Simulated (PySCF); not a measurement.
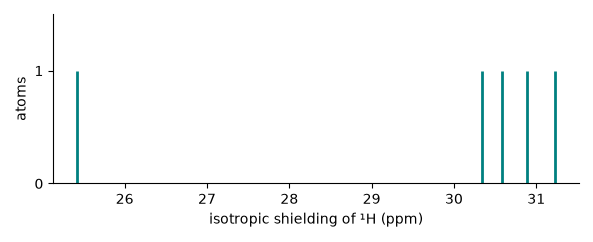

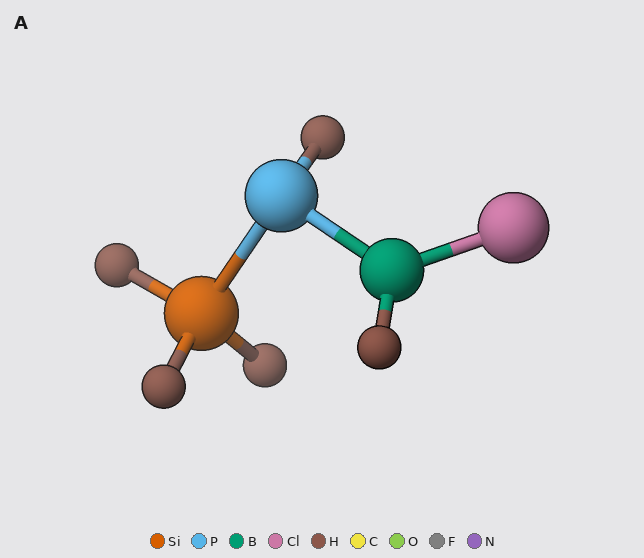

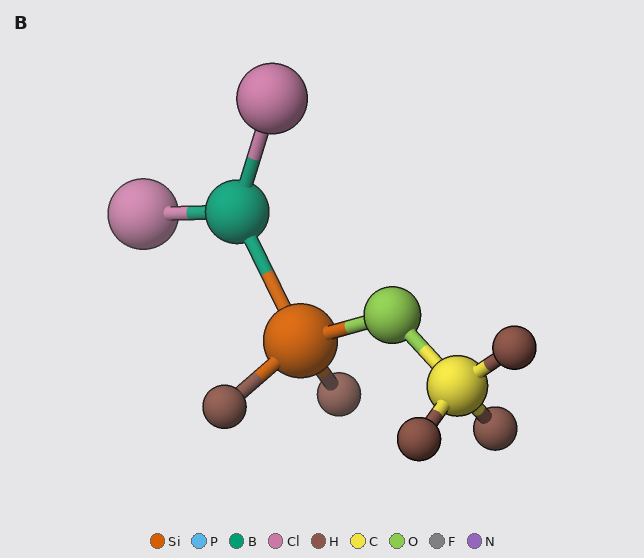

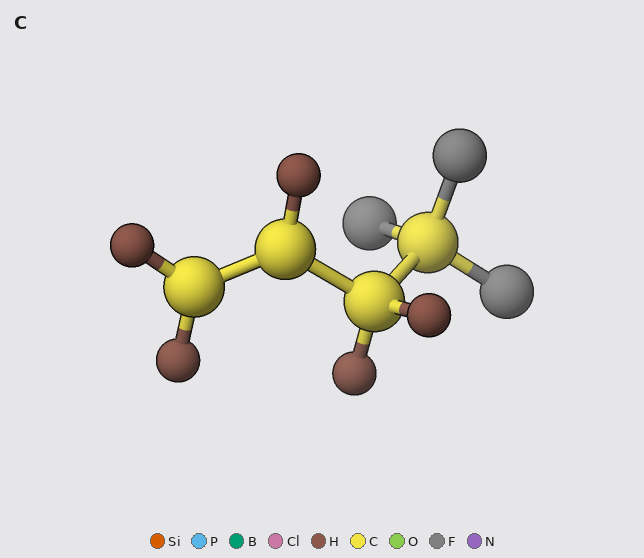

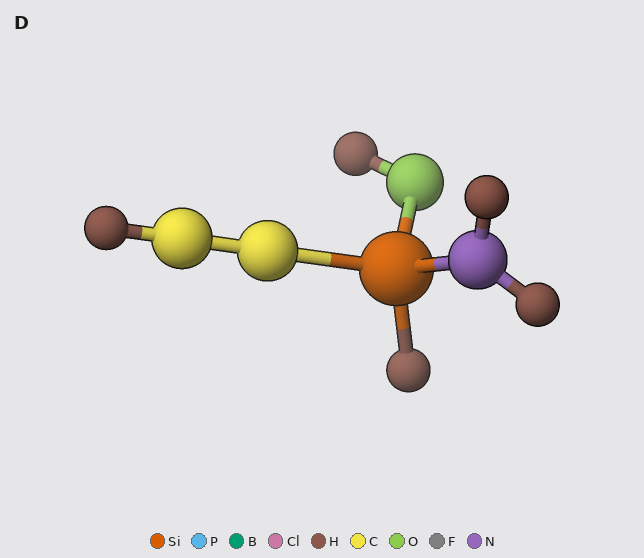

The sticks are computed shieldings of one of the molecules, for one fixed geometry (PBE0-D3(BJ)/def2-SVP) with near-equal lines merged to their mean. Low shielding means a high chemical shift. Method: GIAO PBE0/STO-3G NMR shielding, non-relativistic, gas phase (PySCF 2.14.0).

### Match the spectrum to a structure.

A, `[SiH3]PBCl`. Its 5 H atoms give lines at 25.42, 30.35, 30.58, 30.88, 31.23 ppm.

Cost: 4 timed runs behind this (PBE0/STO-3G NMR shielding; inputs of 9 to 12 atoms) took 2.4 to 4 s of wall time each, on one thread of Arm Neoverse V1 or Arm Neoverse V2. The hosts were shared with other jobs.
